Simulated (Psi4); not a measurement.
## CO$_{2}$: field calculation

- system: CO$_{2}$
- method: OMP2.5/jun-cc-pVDZ, RHF, in an applied electric field (Psi4 1.11)

The geometry comes from this level: GFN2-xTB.

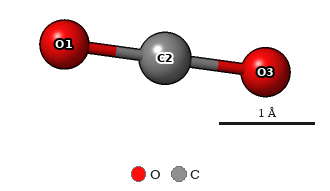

The structure (ball-and-stick view, seen at a tilt; atoms are numbered from 1 in the order of the input). Bond lengths as drawn: C–O 1.14 Å.

### Input (calc.inp)
```
memory 1.6 GB

molecule geom {
  0 1
  O      0.367370    -1.079490     0.087210
  C      0.000170     0.000090     0.000100
  O     -0.367540     1.079400    -0.087300
  symmetry c1
  no_reorient
  no_com
}

set basis jun-cc-pVDZ
set reference rhf
set scf_type pk
set mp_type conv
set perturb_h true
set perturb_with dipole
set perturb_dipole [0.0, 0.001, 0.0]

energy_value, wavefunction = energy('omp2.5', return_wfn=True)
```

Machine: 1 thread of Intel Xeon (Granite Rapids), 64 GiB of memory available, shared host.

Launched with:
```bash
psi4 calc.inp calc.out -n 1
```

### What the program printed
```
Psi4 1.11 release

   => Loading Basis Set <=

    Name: JUN-CC-PVDZ
    Role: ORBITAL
    Keyword: BASIS

         ---------------------------------------------------------
                                   SCF
                              RHF Reference
                        1 Threads,   1525 MiB Core
         ---------------------------------------------------------

  ==> Geometry <==

    Molecular point group: c1
    Full point group: C1

    Geometry (in Angstrom), charge = 0, multiplicity = 1:

       Center              X                  Y                   Z               Mass
    ------------   -----------------  -----------------  -----------------  -----------------
         O            0.367370000000    -1.079490000000     0.087210000000    15.994914619570
         C            0.000170000000     0.000090000000     0.000100000000    12.000000000000
         O           -0.367540000000     1.079400000000    -0.087300000000    15.994914619570

  Running in c1 symmetry.

  Rotational constants: A = 18441751.46775  B =      0.40293  C =      0.40293 [cm^-1]
  Rotational constants: A = 552869800234.22681  B =  12079.56474  C =  12079.56447 [MHz]
  Nuclear repulsion =   59.228957893997276

  Charge       = 0
  Multiplicity = 1
  Electrons    = 22
  Nalpha       = 11
  Nbeta        = 11

  ==> Algorithm <==

  SCF Algorithm Type is PK.
  DIIS enabled.
  MOM disabled.
  Fractional occupation disabled.
  Guess Type is SAD.
  Energy threshold   = 1.00e-08
  Density threshold  = 1.00e-08
  Integral threshold = 1.00e-12

  ==> Primary Basis <==

  Basis Set: JUN-CC-PVDZ
    Blend: JUN-CC-PVDZ
    Number of shells: 24
    Number of basis functions: 54
    Number of Cartesian functions: 57
    Spherical Harmonics?: true
    Max angular momentum: 2

  ==> Integral Setup <==

  Using in-core PK algorithm.
   Calculation information:
      Number of atoms:                   3
      Number of AO shells:              24
      Number of primitives:             72
      Number of atomic orbitals:        57
      Number of basis functions:        54

      Integral cutoff                 1.00e-12
      Number of threads:                 1

  Performing in-core PK
  Using 2206710 doubles for integral storage.
  We computed 45143 shell quartets total.
  Whereas there are 45150 unique shell quartets.

  ==> DiskJK: Disk-Based J/K Matrices <==

    J tasked:                  Yes
    K tasked:                  Yes
    wK tasked:                  No
    Memory [MiB]:             1144
    Schwarz Cutoff:          1E-12

  Perturbing V by 0.001000 mu(y).
  Minimum eigenvalue in the overlap matrix is 2.4250703849E-03.
  Reciprocal condition number of the overlap matrix is 4.5443195587E-04.
    Using symmetric orthogonalization.

  ==> Pre-Iterations <==

  SCF Guess: Superposition of Atomic Densities via on-the-fly atomic UHF (no occupation information).

   -------------------------
    Irrep   Nso     Nmo
   -------------------------
     A         54      54
   -------------------------
    Total      54      54
   -------------------------

  ==> Iterations <==

                        Total Energy        Delta E     RMS |[F,P]|

   @RHF iter SAD:  -186.85954690331329   -1.86860e+02   0.00000e+00
   @RHF iter   1:  -187.57899500489066   -7.19448e-01   9.02357e-03 ADIIS/DIIS
   @RHF iter   2:  -187.62174838734330   -4.27534e-02   6.19088e-03 ADIIS/DIIS
   @RHF iter   3:  -187.66023106065836   -3.84827e-02   3.87094e-04 ADIIS/DIIS
   @RHF iter   4:  -187.66043476137500   -2.03701e-04   4.68829e-05 DIIS
   @RHF iter   5:  -187.66043920027354   -4.43890e-06   9.85668e-06 DIIS
   @RHF iter   6:  -187.66043942703766   -2.26764e-07   2.10997e-06 DIIS
   @RHF iter   7:  -187.66043943589702   -8.85936e-09   8.20932e-07 DIIS
   @RHF iter   8:  -187.66043943690013   -1.00312e-09   3.89724e-07 DIIS
   @RHF iter   9:  -187.66043943710383   -2.03698e-10   3.51442e-08 DIIS
   @RHF iter  10:  -187.66043943710667   -2.84217e-12   1.89081e-09 DIIS
  Energy and wave function converged.

  ==> Post-Iterations <==

    Orbital Energies [Eh]
    ---------------------

    Doubly Occupied:

       1A    -20.659567     2A    -20.658806     3A    -11.469177
       4A     -1.548573     5A     -1.494871     6A     -0.801708
       7A     -0.748817     8A     -0.724187     9A     -0.724187
      10A     -0.546315    11A     -0.546315

    Virtual:

      12A      0.057063    13A      0.085281    14A      0.085319
      15A      0.093046    16A      0.209264    17A      0.216932
      18A      0.216938    19A      0.235020    20A      0.235020
      21A      0.271026    22A      0.295760    23A      0.302567
      24A      0.302620    25A      0.366825    26A      0.524295
      27A      0.786841    28A      0.786841    29A      0.800444
      30A      1.138051    31A      1.217932    32A      1.247527
      33A      1.247527    34A      1.295101    35A      1.295101
      36A      1.329887    37A      1.478951    38A      1.478951
      39A      1.595806    40A      1.595808    41A      1.623563
      42A      1.968799    43A      2.664712    44A      2.860786
      45A      2.860786    46A      3.014067    47A      3.014067
      48A      3.133480    49A      3.133482    50A      3.297604
      51A      3.941744    52A      3.941744    53A      3.969452
      54A      4.177457

    Final Occupation by Irrep:
              A
    DOCC [    11 ]
    NA   [    11 ]
    NB   [    11 ]

  @RHF Final Energy:  -187.66043943710667

   => Energetics <=

    Nuclear Repulsion Energy =             59.2289578939972756
    One-Electron Energy =                -373.9337480558065181
    Two-Electron Energy =                 127.0443507247025536
    Total Energy =                       -187.6604394371066746

Computation Completed

Properties will be evaluated at   0.000000,   0.000000,   0.000000 [a0]

Properties computed using the SCF density matrix

 Multipole Moments:

 ------------------------------------------------------------------------------------
     Multipole            Electronic (a.u.)      Nuclear  (a.u.)        Total (a.u.)
 ------------------------------------------------------------------------------------

 L = 1.  Multiply by 2.5417464519 to convert [e a0] to [Debye]
 Dipole X            :          0.0053854           -0.0006425            0.0047429
 Dipole Y            :         -0.0205188           -0.0003402           -0.0208590
 Dipole Z            :          0.0014761           -0.0002268            0.0012493
 Magnitude           :                                                    0.0214278

 ------------------------------------------------------------------------------------

	total time  =          1 seconds =       0.02 minutes
 MINTS: Wrapper to libmints.

   Calculation information:
      Number of threads:                 1
      Number of atoms:                   3
      Number of AO shells:              24
      Number of SO shells:              24
      Number of primitives:             72
      Number of atomic orbitals:        57
      Number of basis functions:        54

      Number of irreps:                  1
      Integral cutoff                 1.00e-12
      Number of functions per irrep: [  54 ]

 OEINTS: Overlap, kinetic, potential, dipole, and quadrupole integrals
         stored in file 35.

      Computing two-electron integrals...done
      Computed 1064928 non-zero two-electron integrals.
        Stored in file 33.

  Module OCC Options:
  ----------------------------------------------------------------------------
  ACTIVE                        => (empty)
  BASIS_RELATIVISTIC            => (empty)
  BENCH                         => (empty)
  CACHELEVEL                    => (empty)
  CCL_ENERGY                    => (empty)
  CC_MAXITER                    => (empty)
  CC_TYPE                       => (empty)
  CEPA_OS_SCALE                 => (empty)
  CEPA_SOS_SCALE                => (empty)
  CEPA_SS_SCALE                 => (empty)
  CEPA_TYPE                     => (empty)
  CI_TYPE                       => (empty)
  CUBEPROP_BASIS_FUNCTIONS      => (empty)
  CUBEPROP_FILEPATH             => (empty)
  CUBEPROP_ISOCONTOUR_THRESHOLD => (empty)
  CUBEPROP_ORBITALS             => (empty)
  CUBEPROP_TASKS                => (empty)
  CUBIC_BASIS_TOLERANCE         => (empty)
  CUBIC_BLOCK_MAX_POINTS        => (empty)
  CUBIC_GRID_OVERAGE            => (empty)
  CUBIC_GRID_SPACING            => (empty)
  CUTOFF                        => (empty)
  DDX                           => (empty)
  DEBUG                         => (empty)
  DERTYPE                       => (empty)
  DF_BASIS_CC                   => (empty)
  DIE_IF_NOT_CONVERGED          => (empty)
  DIIS_MAX_VECS                 => (empty)
  DIIS_MIN_VECS                 => (empty)
  DKH_ORDER                     => (empty)
  DOCC                          => (empty)
  DO_DIIS                       => (empty)
  DO_LEVEL_SHIFT                => (empty)
  DO_SCS                        => (empty)
  DO_SOS                        => (empty)
  E3_SCALE                      => (empty)
  EA_POLES                      => (empty)
  EKT_EA                        => (empty)
  EKT_IP                        => (empty)
  EP_EA_POLES                   => (empty)
  EP_IP_POLES                   => (empty)
  EP_MAXITER                    => (empty)
  EXTERNAL_POTENTIAL_SYMMETRY   => (empty)
  E_CONVERGENCE                 => 1e-06           !
  FREEZE_CORE                   => (empty)
  FREEZE_CORE_POLICY            => (empty)
  FROZEN_DOCC                   => (empty)
  FROZEN_UOCC                   => (empty)
  INTEGRAL_PACKAGE              => (empty)
  IP_POLES                      => (empty)
  LEVEL_SHIFT                   => (empty)
  LITERAL_CFOUR                 => (empty)
  LS_THC_BASIS_TOLERANCE        => (empty)
  LS_THC_DF                     => (empty)
  LS_THC_PRUNING_SCHEME         => (empty)
  LS_THC_RADIAL_POINTS          => (empty)
  LS_THC_SPHERICAL_POINTS       => (empty)
  LS_THC_S_EPSILON              => (empty)
  LS_THC_WEIGHTS_TOLERANCE      => (empty)
  MAT_NUM_COLUMN_PRINT          => (empty)
  MAX_MOGRAD_CONVERGENCE        => (empty)
  MAX_RADIAL_MOMENT             => (empty)
  MBIS_D_CONVERGENCE            => (empty)
  MBIS_MAXITER                  => (empty)
  MBIS_PRUNING_SCHEME           => (empty)
  MBIS_RADIAL_POINTS            => (empty)
  MBIS_SPHERICAL_POINTS         => (empty)
  MOGRAD_DAMPING                => (empty)
  MOLDEN_WITH_VIRTUAL           => (empty)
  MO_MAXITER                    => (empty)
  MO_READ                       => (empty)
  MO_STEP_MAX                   => (empty)
  MO_WRITE                      => (empty)
  MP2_OS_SCALE                  => (empty)
  MP2_SOS_SCALE                 => (empty)
  MP2_SOS_SCALE2                => (empty)
  MP2_SS_SCALE                  => (empty)
  MP2_TYPE                      => (empty)
  MP_TYPE                       => CONV            !
  NAT_ORBS                      => (empty)
  NUM_FROZEN_DOCC               => (empty)
  NUM_FROZEN_UOCC               => (empty)
  NUM_GPUS                      => (empty)
  OCC_ORBS_PRINT                => (empty)
  OEPROP                        => (empty)
  OPT_METHOD                    => (empty)
  ORBITAL_OPTIMIZER_PACKAGE     => (empty)
  ORB_OPT                       => TRUE            !
  ORB_RESP_SOLVER               => (empty)
  ORTH_TYPE                     => (empty)
  OS_SCALE                      => (empty)
  PARENT_SYMMETRY               => (empty)
  PCG_BETA_TYPE                 => (empty)
  PCG_CONVERGENCE               => (empty)
  PCG_MAXITER                   => (empty)
  PCM                           => (empty)
  PE                            => (empty)
  PRINT                         => (empty)
  PRINT_NOONS                   => (empty)
  PROPERTIES                    => (empty)
  PROPERTIES_ORIGIN             => (empty)
  PUREAM                        => (empty)
  QC_MODULE                     => (empty)
  RAS1                          => (empty)
  RAS2                          => (empty)
  RAS3                          => (empty)
  RAS4                          => (empty)
  RELATIVISTIC                  => (empty)
  RELAXED                       => (empty)
  REMP_A                        => (empty)
  RESTRICTED_DOCC               => (empty)
  RESTRICTED_UOCC               => (empty)
  RMS_MOGRAD_CONVERGENCE        => (empty)
  R_CONVERGENCE                 => (empty)
  SCF_TYPE                      => PK              !
  SCREENING                     => (empty)
  SCS_TYPE                      => (empty)
  SOCC                          => (empty)
  SOS_TYPE                      => (empty)
  SPIN_SCALE_TYPE               => NONE            !
  SS_SCALE                      => (empty)
  SYMMETRIZE                    => (empty)
  TPDM_ABCD_TYPE                => (empty)
  WFN                           => (empty)
  WFN_TYPE                      => OMP2.5          !
  WRITER_FILE_LABEL             => (empty)
  ZORA_BASIS_TOLERANCE          => (empty)
  ZORA_NR_DEBUG                 => (empty)
  ZORA_PRUNING_SCHEME           => (empty)
  ZORA_RADIAL_POINTS            => (empty)
  ZORA_SPHERICAL_POINTS         => (empty)

 ==============================================================================
 ==============================================================================
 ==============================================================================

                             OMP2.5 (OO-MP2.5)

 ==============================================================================
 ==============================================================================
 ==============================================================================

	For this energy convergence, default RMS orbital gradient is:     3.16e-07
	For this energy convergence, default MAX orbital gradient is:     2.00e-06
	MO spaces per irreps...

	IRREP   FC    OCC   VIR  FV
	==============================
	   A     0    11    43    0
	==============================

	Computing MP2 energy using SCF MOs (Canonical MP2)...
	==============================================================================
	Nuclear Repulsion Energy (a.u.)    :    59.22895789399728
	SCF Energy (a.u.)                  :  -187.66043943710667
	REF Energy (a.u.)                  :  -187.66043943710662
	Alpha-Alpha Contribution (a.u.)    :    -0.06868312164957
	Alpha-Beta Contribution (a.u.)     :    -0.35058866513221
	Beta-Beta Contribution (a.u.)      :    -0.06868312164957
	Scaled_SS Correlation Energy (a.u.):    -0.04578874776638
	Scaled_OS Correlation Energy (a.u.):    -0.42070639815865
	SCS-MP2 Total Energy (a.u.)        :  -188.12693458303164
	SOS-MP2 Total Energy (a.u.)        :  -188.11620470177849
	SCSN-MP2 Total Energy (a.u.)       :  -187.90220402531310
	SCS-MP2-VDW Total Energy (a.u.)    :  -188.17787605012538
	SOS-PI-MP2 Total Energy (a.u.)     :  -188.15126356829171
	MP2 Correlation Energy (a.u.)      :    -0.48795490843134
	MP2 Total Energy (a.u.)            :  -188.14839434553795
	==============================================================================

	Computing MP2.5 energy using SCF MOs (Canonical MP2.5)...
	==============================================================================
	Nuclear Repulsion Energy (a.u.)    :    59.22895789399728
	SCF Energy (a.u.)                  :  -187.66043943710667
	REF Energy (a.u.)                  :  -187.66043943710662
	Alpha-Alpha Contribution (a.u.)    :    -0.06417581982674
	Alpha-Beta Contribution (a.u.)     :    -0.35300001530113
	Beta-Beta Contribution (a.u.)      :    -0.06417581982674
	0.5 Energy Correction (a.u.)       :     0.00660325347673
	MP2.5 Correlation Energy (a.u.)    :    -0.48135165495460
	MP2.5 Total Energy (a.u.)          :  -188.14179109206123
	==============================================================================

	Number of independent-pairs: 473

 ==============================================================================
 ================ Performing OMP2.5 iterations... =============================
 ==============================================================================
	            Minimizing MP2.5-L Functional
	            ---------------------------
 Iter       E_total           DE           RMS MO Grad      MAX MO Grad      RMS T2
 ----    ---------------    ----------     -----------      -----------     ----------
   1     -188.1430385701     -1.25e-03       2.56e-03         1.98e-02        5.85e-08
   2     -188.1467437908     -3.71e-03       1.36e-03         1.14e-02        3.07e-08
   3     -188.1477700892     -1.03e-03       6.30e-04         5.17e-03        5.58e-09
   4     -188.1489904576     -1.22e-03       1.28e-04         1.16e-03        2.93e-09
   5     -188.1493437883     -3.53e-04       2.67e-05         2.94e-04        2.12e-09
   6     -188.1492153679      1.28e-04       1.67e-05         1.78e-04        1.14e-09
   7     -188.1491113907      1.04e-04       1.05e-05         7.05e-05        2.62e-10
   8     -188.1491053489      6.04e-06       3.59e-06         2.77e-05        4.19e-10
   9     -188.1491303630     -2.50e-05       2.04e-06         1.73e-05        8.27e-11
  10     -188.1491348200     -4.46e-06       4.95e-07         5.38e-06        1.86e-11
  11     -188.1491351100     -2.90e-07       2.35e-07         1.84e-06        2.42e-11

 ==============================================================================
 ======================== OMP2.5 ITERATIONS ARE CONVERGED =====================
 ==============================================================================

	Computing MP2 energy using optimized MOs...
	==============================================================================
	Nuclear Repulsion Energy (a.u.)    :    59.22895789399728
	SCF Energy (a.u.)                  :  -187.66043943710667
	REF Energy (a.u.)                  :  -187.65260694207075
	Alpha-Alpha Contribution (a.u.)    :    -0.07179752068604
	Alpha-Beta Contribution (a.u.)     :    -0.36369112629624
	Beta-Beta Contribution (a.u.)      :    -0.07179752068604
	Scaled_SS Correlation Energy (a.u.):    -0.04786501379069
	Scaled_OS Correlation Energy (a.u.):    -0.43642935155549
	SCS-MP2 Total Energy (a.u.)        :  -188.13690130741691
	SOS-MP2 Total Energy (a.u.)        :  -188.12540540625585
	SCSN-MP2 Total Energy (a.u.)       :  -187.90533421488561
	SCS-MP2-VDW Total Energy (a.u.)    :  -188.18992910441600
	SOS-PI-MP2 Total Energy (a.u.)     :  -188.16177451888549
	MP2 Correlation Energy (a.u.)      :    -0.49652816789492
	MP2 Total Energy (a.u.)            :  -188.15989310973907
	==============================================================================

	Computing MP2.5 energy using optimized MOs...
	==============================================================================
	Nuclear Repulsion Energy (a.u.)    :    59.22895789399728
	SCF Energy (a.u.)                  :  -187.66043943710667
	REF Energy (a.u.)                  :  -187.65260694207075
	Alpha-Alpha Contribution (a.u.)    :    -0.06637820200072
	Alpha-Beta Contribution (a.u.)     :    -0.36377176389349
	Beta-Beta Contribution (a.u.)      :    -0.06637820200072
	0.5 Energy Correction (a.u.)       :     0.01075799977340
	MP2.5 Correlation Energy (a.u.)    :    -0.49652816789492
	MP2.5 Total Energy (a.u.)          :  -188.14913510996567
	==============================================================================

	==============================================================================
	================ OMP2.5 FINAL RESULTS ========================================
	==============================================================================
	Nuclear Repulsion Energy (a.u.)    :    59.22895789399728
	SCF Energy (a.u.)                  :  -187.66043943710667
	REF Energy (a.u.)                  :  -187.65260694207075
	OMP2.5 Correlation Energy (a.u.)   :    -0.48869567285900
	Eomp2.5 - Eref (a.u.)              :    -0.49652816789492
	OMP2.5 Total Energy (a.u.)         :  -188.14913510996567
	==============================================================================

	total time  =          4 seconds =       0.07 minutes

    Psi4 run time: 0:00:05.27
```

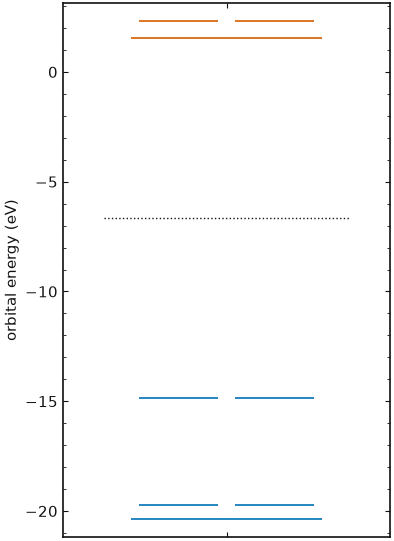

Orbital energies near the frontier (SCF reference); the dotted line parts filled from empty levels, and levels within 0.02 eV of each other stand side by side. Highest filled −14.87 eV, lowest empty 1.55 eV, 16.42 eV apart.

### Key numbers

```json
{"quantity": "outcome", "value": "converged"}
{"quantity": "total energy", "value": "−188.149135 hartree"}
{"quantity": "SCF energy", "value": "−187.660439 hartree"}
{"quantity": "MP2 energy", "value": "−188.148394 hartree"}
{"quantity": "correlation energy", "value": "−0.488696 hartree"}
{"quantity": "basis functions", "value": "54"}
{"quantity": "HOMO of the SCF reference", "value": "−14.87 eV"}
{"quantity": "LUMO of the SCF reference", "value": "1.55 eV"}
{"quantity": "wall time", "value": "6.3 s"}
{"quantity": "peak memory", "value": "0.26 GiB"}
```
